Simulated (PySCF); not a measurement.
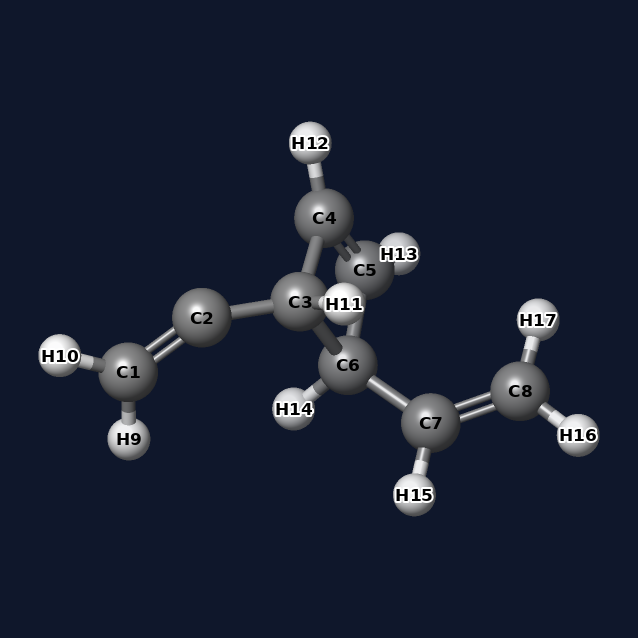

The species is neutral and a spin doublet. Computed geometry: GFN2-xTB optimisation. No frequency run is at hand to confirm it as a minimum. Level of theory: UKS B3LYP, pcH-1 on C H, non-relativistic (PySCF 2.14.0). Fermi-contact and spin-dipolar terms alone, no spin-orbit part.

> Which nucleus has the largest dipolar (anisotropic) hyperfine coupling?

13C at C2: principal values −78.8, −60.2, 139.0 MHz.

List the isotropic and dipolar parts for the nuclei with the largest dipolar parts, one of each equivalent set.

```
atom  isotope  a_iso (MHz)   dipolar part (MHz)
  C2      13C        219.4  −78.8, −60.2, 139.0
  C6      13C         71.0   −11.3, −10.6, 21.9
  C1      13C        −12.2     −16.0, 2.0, 14.1
 H10       1H        118.7     −5.9, −4.8, 10.8
 H11       1H         21.5     −6.1, −4.5, 10.6
  C3      13C         −0.6      −6.7, −2.2, 8.9
  C8      13C          5.1      −4.2, −3.6, 7.7
 H14       1H         −8.2      −7.0, −0.3, 7.3
```

Cost: the PySCF run behind this (17 atoms in its input) needed 86 s (wall time) on one thread of Arm Neoverse V1, with a peak memory of 1 GiB. The host was shared, so the time is rough.
